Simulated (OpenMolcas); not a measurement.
# MgNH3S (SMILES [NH2][Mg][SH]), run twice

Aim: a single-point energy of MgNH3S at RI-MP2/ANO-RCC-VTZP (DKH2, RICD fitting, electric field -0.005 a.u., field axis z).

The calculation is run with OpenMolcas 26.06.

## (1) The system as given

MgNH3S has 6 atoms, charge 0, and is taken as a singlet. As SMILES, `[NH2][Mg][SH]`. The shape is that of a PBE0-D4/def2-TZVP optimisation.

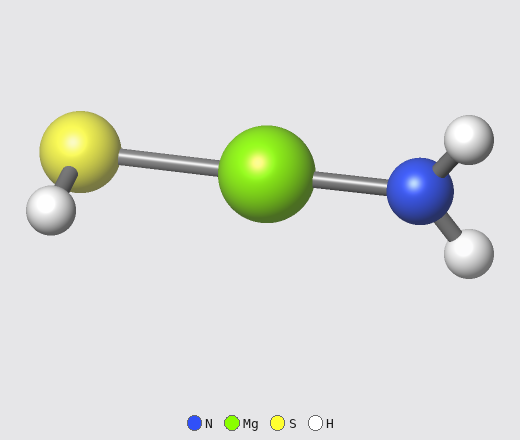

Viewed from a chosen angle; nitrogen blue, magnesium green, sulfur yellow, hydrogen white.

## (2) Try one

Input file mol.inp:

```
* H3MgNS RI-MP2

&gateway
  coord
  6
  angstrom
  N       -1.031800       0.193600      -1.115500
  Mg       0.046800      -0.000500       0.410900
  S        1.337700      -0.230500       2.288600
  H       -1.178500       1.042600      -1.640300
  H       -1.568300      -0.532800      -1.565300
  H        2.436200      -0.536400       1.575500
  basis=ANO-RCC-VTZP
  group=NoSym
  ricd

&seward

&ffpt
  dipole
  Z 0.005

&scf
  iterations=5
  prorbitals=1 1

&mbpt2
  frozen=7
```

Launch:

```bash
$ export MOLCAS_MEM=1860
$ pymolcas mol.inp > mol.log
```

Output:

```text
--- Start Module: gateway ---

                                              &GATEWAY

                       available to each process: 1.9 GB of memory, 1 thread

++    Symmetry information:
      ---------------------

                    Character Table for C1

                             E
                    a        1  x, y, xy, Rz, z, xz, Ry, yz, Rx, I
--

++    Basis set information:
      ----------------------

      Basis set label: N.ANO-RCC...4S3P2D1F.

      Electronic valence basis set:
      ------------------
      Associated Effective Charge   7.000000 au
      Associated Actual Charge      7.000000 au
      Nuclear Model: Point charge

      Shell  nPrim  nBasis  Cartesian Spherical Contaminant
         s      14       4        X
         p       9       3        X
         d       4       2                 X
         f       3       1                 X

[... 151 lines left out ...]
      Nuclear repulsion energy =  107.95457720
[... 30 lines left out ...]
      Nuclear repulsion energy =  107.93444318
[... 43 lines left out ...]
++ Convergence information
                                   SCF        iterations: Energy and convergence statistics
[... 9 lines left out ...]
       No convergence after   4 Iterations
[... 4 lines left out ...]
 *                                             SCF/KS-DFT Program, Final results                                             *
 *                                                       Final Results                                                       *
[... 95 lines left out ...]
++    Molecular properties:
      ---------------------

      Charge (e):
                      =   -0.0000
      Dipole Moment (debye):
      Origin of the operator (angstrom)=    0.3991   -0.0644    0.9011
                   X= -6.2581E-01               Y=  6.0485E-02               Z= -2.5392E+00           Total=  2.6158E+00
      Quadrupole Moment (debye*angstrom):
      Origin of the operator (angstrom)=    0.3991   -0.0644    0.9011
                  XX= -3.1004E+01              XY=  3.2453E-01              XZ= -4.6353E+00              YY= -2.8849E+01
                  YZ=  7.3046E-01              ZZ= -3.7558E+01
      In traceless form (debye*angstrom)
                  XX=  2.1996E+00              XY=  4.8680E-01              XZ= -6.9530E+00              YY=  5.4320E+00
                  YZ=  1.0957E+00              ZZ= -7.6316E+00
--

--- Stop Module: scf /rc=_RC_NOT_CONVERGED_ ---
--- Module scf spent 3 seconds ---

.#######################.
.# Convergence problem #.
.#######################.

    Timing: Wall=11.14 User=10.08 System=0.82
```

It took 11 s on 1 thread of Arm Neoverse V1, shared host; peak memory 0.24 GiB.

## (3) What went wrong

The iterations ended before the threshold was met.

The fault: the iteration cap is too low for convergence.

## (4) Try two

Input file mol.inp:

```
&gateway
coord
6
angstrom
N       -1.031800       0.193600      -1.115500
Mg       0.046800      -0.000500       0.410900
S        1.337700      -0.230500       2.288600
H       -1.178500       1.042600      -1.640300
H       -1.568300      -0.532800      -1.565300
H        2.436200      -0.536400       1.575500
basis=ANO-RCC-VTZP
group=NoSym
ricd
&seward
&ffpt
dipole
Z 0.005
&scf
prorbitals=1
&mbpt2
frozen=7
```

Launch:

```bash
$ export MOLCAS_MEM=1860
$ pymolcas mol.inp > mol.log
```

Output:

```text
--- Start Module: gateway ---
[...]
--- Stop Module: gateway /rc=_RC_ALL_IS_WELL_ ---
[...]
      Basis functions          140
[...]
--- Start Module: scf ---
[...]
       Convergence after  11 Iterations
[...]
::    Total SCF energy                               -654.8782599039
[...]
      Total spin, S                                     0.0000000000
[...]
      Total electronic charge=   38.000000
      Total            charge=   -0.000000
[...]
      Dipole Moment (debye):
      Origin of the operator (angstrom)=    0.3991   -0.0644    0.9011
                   X= -6.2759E-01               Y=  6.0865E-02               Z= -2.5393E+00           Total=  2.6164E+00
      Quadrupole Moment (debye*angstrom):
[...]
--- Stop Module: scf /rc=_RC_ALL_IS_WELL_ ---
[...]
--- Start Module: mbpt2 ---
[...]
WARNING!
Default frozen orbitals as non valence orbitals is overwritten by user input.
Default values:   8
[...]
       Reference weight ( Cref**2 )         =        0.84676
::    Total MBPT2 energy                             -655.5603942897
[...]
--- Stop Module: mbpt2 /rc=_RC_ALL_IS_WELL_ ---
[...]
```

Wall time 16 s (1 thread of Arm Neoverse V1, shared host); peak memory 0.24 GiB.

## (5) Results

At RI-MP2/ANO-RCC-VTZP (DKH2, RICD fitting, electric field -0.005 a.u., field axis z):

| quantity | value |
| --- | --- |
| total energy | -655.56039 Eh |
| dipole moment (mean-field density) | 2.62 D |
| HOMO–LUMO gap (Hartree–Fock orbitals) | 10.29 eV |
| correlation energy (7 core orbitals frozen) | -682.1 mEh |

In words: Mulliken charges of the mean-field density run from -0.73 on S3 to +1.15 on Mg2; they depend strongly on the basis.
